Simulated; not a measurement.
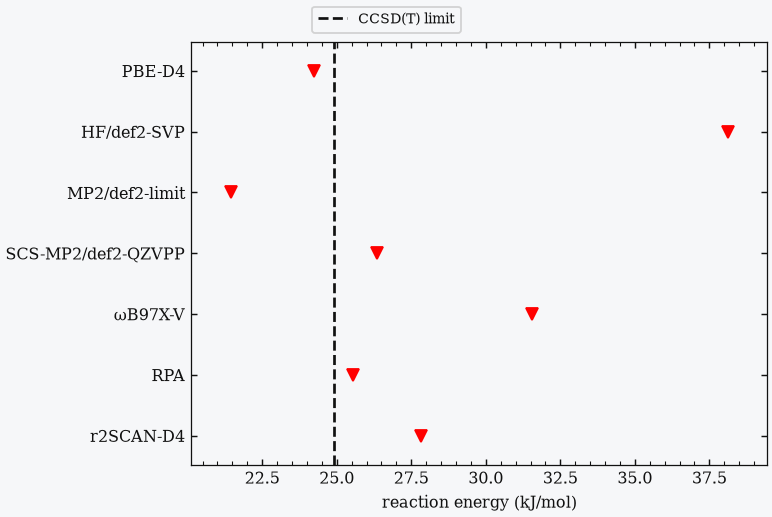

Electronic reaction energy of CH₃BrOSi (CO[Si]Br) [singlet] + C₂H₇N (CNC) → C₂H₆BrNSi (CN(C)[Si]Br) [singlet] + CH₄O (CO) (SMILES in brackets) at several levels (functionals in def2-TZVPP unless a basis is named), isolated molecules at PBE0-D4 triple-zeta geometries, minima by their frequencies, no zero-point or thermal terms. The line is frozen-core CCSD(T) at the basis limit (MP2 extrapolated from triple and quadruple zeta, plus CCSD(T) less MP2 in a smaller set). RPA holds a correlation term that converges slowly with the basis, so part of the distance to the limit is basis error. The distance of HF/def2-SVP and SCS-MP2/def2-QZVPP to the limit includes basis error.

Q: What do zero-point energy and temperature add?

A: Zero-point change −1.2 kJ/mol; at 298.15 K and 1 bar the CCSD(T) limit plus thermal terms gives an enthalpy of reaction of 24.1 and a free energy of 28.0 kJ/mol (harmonic PBE0-D4 modes, ideal gas).

Q: Which level comes closest to the line (CCSD(T) limit), and which misses most?

A: Closest RPA (25.5 kJ/mol) and PBE-D4 (24.2 kJ/mol), against 24.9 kJ/mol; farthest HF/def2-SVP (38.1 kJ/mol).

Note: no scalar relativity up to krypton; outer-core shells are correlated without core-valence functions, which makes the correlated values less sure; one conformer of each flexible molecule.
